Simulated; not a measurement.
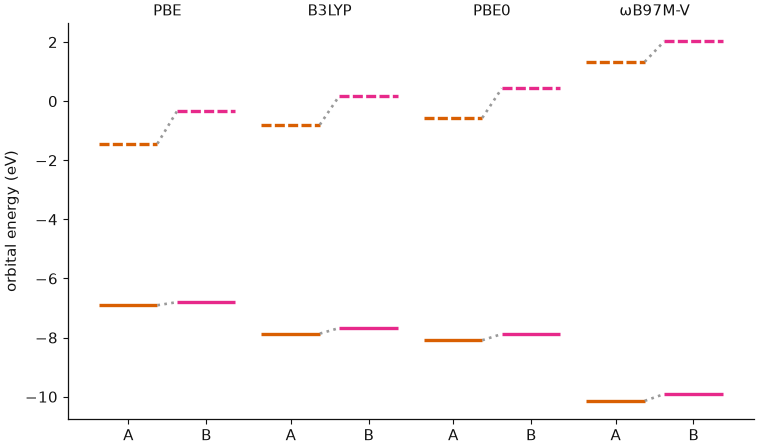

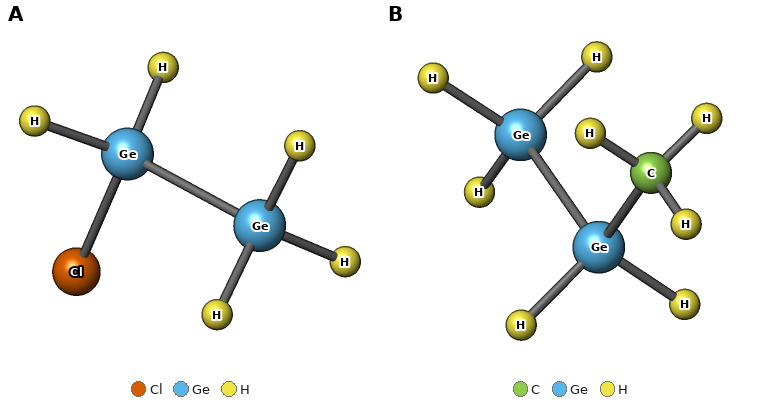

One change: A, Ge₂H₅Cl (SMILES [Cl][GeH2][GeH3]), becomes B, CH₈Ge₂ (SMILES [CH3][GeH2][GeH3]). Cl on Ge is replaced by CH₃. HOMO (solid) and LUMO (dashed) computed in def2-TZVPP at PBE0-D4/def2-TZVP geometries, both minima by their frequencies, gas phase. Empty levels above zero depend strongly on the basis.

What does the change do to HOMO and LUMO?

Answer. PBE: the HOMO rises by 0.10 eV, the LUMO rises by 1.09 eV, and the separation goes from 5.47 to 6.46 eV. B3LYP: the HOMO rises by 0.19 eV, the LUMO rises by 0.98 eV, and the separation goes from 7.07 to 7.86 eV. PBE0: the HOMO rises by 0.21 eV, the LUMO rises by 1.00 eV, and the separation goes from 7.52 to 8.31 eV. ωB97M-V: the HOMO rises by 0.23 eV, the LUMO rises by 0.70 eV, and the separation goes from 11.47 to 11.94 eV.

Do the functionals agree on the effect?

Answer. They agree on the direction for both levels; the HOMO shift lies between 0.10 and 0.23 eV and the LUMO shift between 0.70 and 1.09 eV, while the separations themselves differ by up to 6.0 eV between functionals.
